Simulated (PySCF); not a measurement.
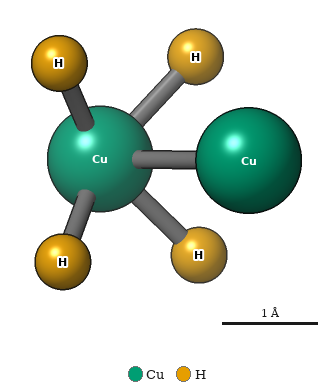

*The input geometry (ball-and-stick view, seen at a tilt). Sticks mark near contacts.*

Bond lengths as drawn: Cu–Cu 2.15 Å and Cu–H 1.54 Å.

Frequency calculation, with input and output: Cu2H4

Cu2H4, computed with RKS-based PBE0, Cu def2-TZVP, H def2-TZVP; non-relativistic Hamiltonian; density fitting (PySCF 2.14.0).

The input:
```python
from pyscf import gto, scf, dft
mol = gto.M(atom='''
Cu     0.523426     0.000000    -0.955148
Cu    -0.508968    -0.000000     0.928764
H      0.608909     1.044907     1.063147
H      0.608909    -1.044907     1.063147
H     -1.223760     1.044907     0.058834
H     -1.223760    -1.044907     0.058834''',
    basis={'Cu': 'def2-TZVP', 'H': 'def2-TZVP'},
    charge=0, spin=0)
mf = dft.RKS(mol, xc='PBE0')
mf.grids.atom_grid = (75, 302)
aux = {'Cu': 'def2-universal-JKFIT', 'H': 'def2-universal-JKFIT'}
mf = mf.density_fit(auxbasis=aux)
mf.conv_tol = 1e-09
mf.diis_space = 10
mf.max_cycle = 60
mf.verbose = 4
mf.kernel()
```

The script is an equivalent of the set-up of the self-consistent field. The run itself was carried out by a driver, which started from the orbitals of the step before it where there was one and computed the further properties.

Hardware: 4 threads of Arm Neoverse N1, 24 GiB of memory available, shared host.

Launched with:
```bash
OMP_NUM_THREADS=4 python axn.py task.json out
```

The program's output:
```
init E= -3282.8160828772
  HOMO = -0.252729104113435  LUMO = -0.115847966656363  gap/eV = 3.72473
cycle= 1 E= -3282.8160828772  delta_E= -2.27e-12  |g|= 6.73e-06  |ddm|= 2.57e-06
  HOMO = -0.252729554290114  LUMO = -0.115848142359465  gap/eV = 3.72473
Extra cycle  E= -3282.81608287715  delta_E= 5.37e-11  |g|= 2.4e-05  |ddm|= 9.03e-06
converged SCF energy = -3282.81608287715
```

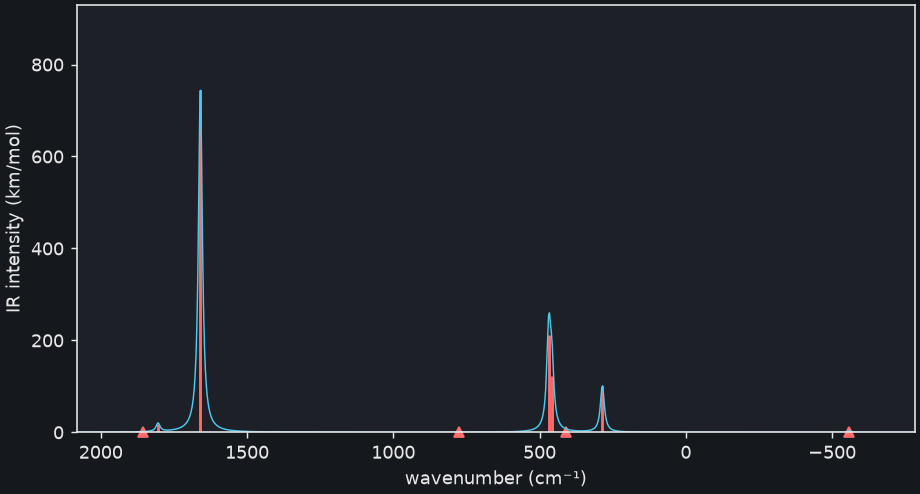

*Harmonic infrared spectrum, unscaled: sticks (degenerate modes added up, dark ones marked on the axis) with a Lorentzian envelope of 16 cm⁻¹ full width, scaled to the tallest stick; imaginary modes are drawn at negative wavenumbers.*

12 modes from 558i to 1857 cm⁻¹, 2 imaginary beyond 8i (558i, 558i cm⁻¹): not a minimum. The strongest line is at 1660 cm⁻¹ (744 km/mol). All modes, in cm⁻¹ (km/mol): 558i (1.6), 558i (1.6), 285 (101), 409 (0.0), 458 (124), 468 (106), 468 (106), 774 (0.0), 1660 (372), 1660 (372), 1804 (18.3), 1857 (0.0).

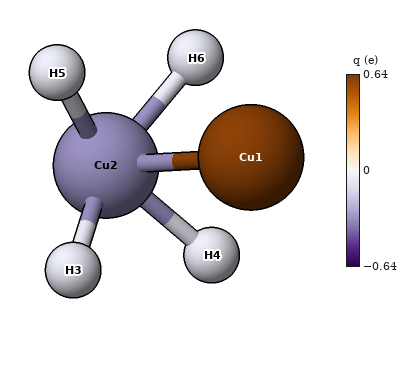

*Mulliken charges, as the colour of each atom (ball-and-stick view, seen at a tilt; atoms are numbered from 1 in the order of the input).*

By element: Cu −0.32 to +0.61 and H −0.07 e.

Summary:

| quantity | value |
| --- | --- |
| outcome | converged |
| total energy | −3282.816083 hartree |
| HOMO | −6.88 eV |
| LUMO | −3.15 eV |
| zero-point energy | 0.022426 hartree |
| dipole moment | 3.49 D |
| wavenumbers, lowest and highest | 558i and 1857 cm⁻¹ |
| wall time | 79 s (CPU time 3.9 min) |
| peak memory | 1.7 GiB |
